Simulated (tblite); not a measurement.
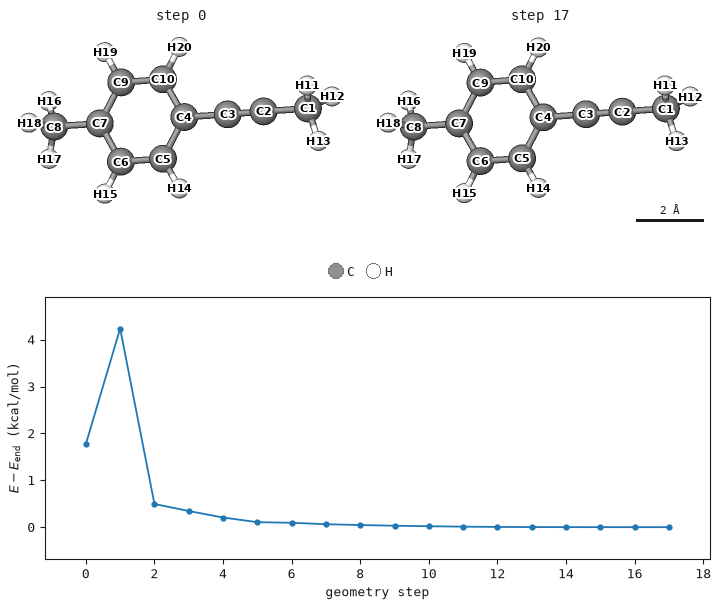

First and last geometry of a relaxation of C$_{10}$H$_{10}$, with the history of the run. Style: ball-and-stick. Shown at a tilt.

Level of theory: GFN2-xTB geometry optimisation, gas phase (tblite 0.8.0). 

Q: What do the curves and the structures tell?

A: It converged. After 17 geometry steps the energy has fallen by 1.77 kcal/mol. The largest move after the best rigid fit is that of H11, 0.037 Å. Largest moves by element: H 0.037 Å, C 0.032 Å. Near-neighbour distances that change, for instance: C1–C2 1.476 → 1.445 Å, C3–C4 1.441 → 1.416 Å, C5–C6 1.401 → 1.381 Å, C2–C3 1.187 → 1.203 Å. Bond angles that change, for instance: H16–C8–H17 106.9° → 109.0°. Cost: 0.13 s on 1 thread of Arm Neoverse V1 (shared host).
